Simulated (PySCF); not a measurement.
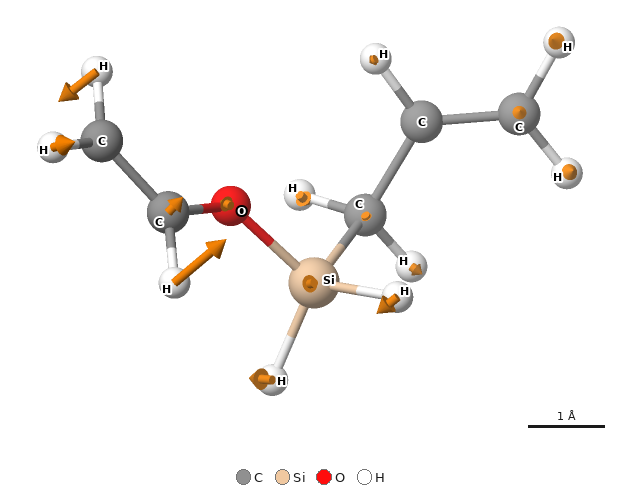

A relaxation of C5H10OSi. The starting structure is drawn; orange arrows show the displacements, at their true length. The two geometries are superimposed by the best rigid fit.

Style: ball-and-stick. Shown from a free direction.

The start comes from GFN2-xTB. Its atoms were then displaced at random by about 0.01 Å.

Method: PBE0-D3(BJ)/def2-SVP geometry optimisation, gas phase (PySCF). 

Which element moves most?

Hydrogen: up to 0.93 Å, against 0.29 Å for carbon.

Describe the change and its energy.

An H atom moves most after the best rigid fit: 0.93 Å. Largest moves by element: H 0.93 Å, C 0.29 Å, Si 0.27 Å, O 0.22 Å. Near-neighbour distances that change, for instance: O–Si 1.595 → 1.680 Å, C–Si 1.940 → 1.875 Å, H–Si 1.441 → 1.495 Å, C–C 1.291 → 1.335 Å. Among the angles between lasting bonds that change: Si–O–C 130.9° → 127.5°, O–Si–H 111.8° → 108.6°, O–Si–H 112.9° → 109.9°. Among other motions, groups turn about O–Si by about 30°. Over 18 geometry steps the energy falls by 36.6 kJ/mol. Cost: 3.3 min on 1 thread of Arm Neoverse V1, with other jobs on the host.
